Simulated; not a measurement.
```xyz
7

O    -0.8864    1.1168   -0.8914
Ga   -0.8333   -2.6773    1.3161
O     0.0315   -1.2504    0.5788
Ge    0.4460    0.4161    0.0934
H    -0.9739    0.6404   -1.7377
H     0.5146    1.3461    1.3281
H     1.7627    0.3404   -0.7331
```

All numbers below come from an electronic-structure code, RKS PBE/def2-SVP.

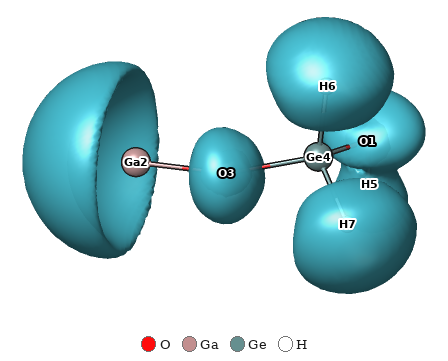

GaGeH3O2. Isosurface of the electron localisation function at 0.75 (cyan), seen from one side. Only the valence region is drawn (cores and ρ < 0.01 e/Å³ removed).

Question: Identify the bonds, lone pairs and shells in this picture.

Answer: The surface consists of two regions around hydrogen nuclei, one lobe on Ga, pointing away from the bonds (lone pairs), one region wrapped around O (its valence shell) and one joined region spread over several atoms (H, O), in which their bonds and any lone pairs are merged.

Values along some short contacts:
Ge–O (1.78 Å): the ELF peaks at about 0.85 in the valence shell of O, 0.6 Å from its nucleus, and is about 0.30 at the midpoint. Ga–O (1.82 Å): the ELF peaks at about 0.80 in the valence shell of O, 0.6 Å from its nucleus, and is about 0.20 at the midpoint.

Cost: the PBE/def2-SVP relaxation behind this (7 atoms in its input) needed 39 s on 2 threads of Intel Xeon 6975P-C (Granite Rapids), with a peak memory of 0.18 GiB. The command was `dft run input.yaml --threads 2 --pin off --max-ram 3072MiB --backend cpu --events-out ev --progress --plain --runs-dir out`. The host was shared with other jobs. The program was a development build.
